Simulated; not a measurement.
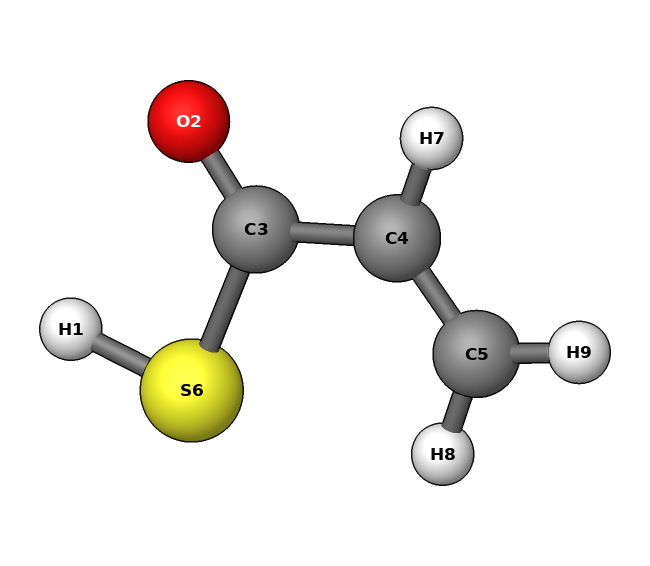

Atoms carry their numbers in the input. Computed geometry: PBE0-D4/def2-TZVP optimisation.

**Describe the coordination of atom 5.**

C5 has 3 neighbours (C4 at 1.33, H8 at 1.09, H9 at 1.08 Å); the arrangement is trigonal planar.

**What is the geometry at C3?**

C3 has 3 neighbours (O2 at 1.20, C4 at 1.48, S6 at 1.79 Å); the arrangement is trigonal planar.

**What is the geometry at C4?**

C4 has 3 neighbours (C3 at 1.48, C5 at 1.33, H7 at 1.09 Å); the arrangement is trigonal planar.

**What is the geometry at S6?**

S6 has 2 neighbours (H1 at 1.34, C3 at 1.79 Å); the arrangement is bent.

**What is the dihedral angle O2–C3–C4–C5?**

180° in size, that is anti.

Run time: the PBE0-D4/def2-TZVP run behind this (9 atoms in its input) needed 25 s (wall time) on 4 threads of Arm Neoverse V1. The host was shared with other jobs. The program was a development build.
